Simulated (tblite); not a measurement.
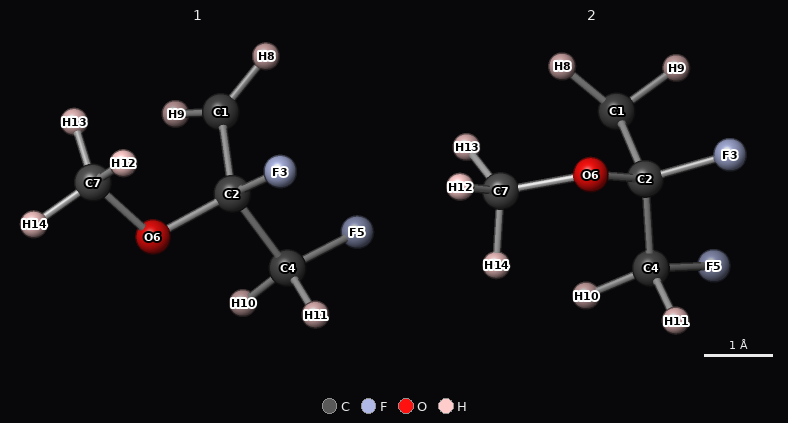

Two geometries of C₄H₇F₂O (multiplicity 2), drawn at one scale. One is the start of a relaxation, the other its converged end. Style: ball-and-stick. Shown from a free direction.

Theory: tblite, GFN2-xTB geometry optimisation, gas phase. 

Q: Which one is relaxed?

A: Structure 1 is the relaxed one. The energy falls by 95.8 kJ/mol in 236 geometry steps. H9 moves most after the best rigid fit: 1.76 Å. Largest moves by element: H 1.76 Å, O 1.40 Å, F 1.10 Å, C 0.49 Å. Some distances before and after: C2–C4 1.479 → 1.556 Å, C1–H9 1.130 → 1.071 Å, C1–C2 1.526 → 1.473 Å, O6–C7 1.373 → 1.421 Å. Among the angles between lasting bonds that change: H8–C1–H9 108.2° → 120.9°, C4–C2–O6 115.4° → 104.3°, C2–C1–H9 109.5° → 118.8°. Among other motions, groups turn about C2–O6 by about 115°, O6–C7 by about 115°. The run took 1.2 s on 1 thread of Arm Neoverse V1, on a shared host.
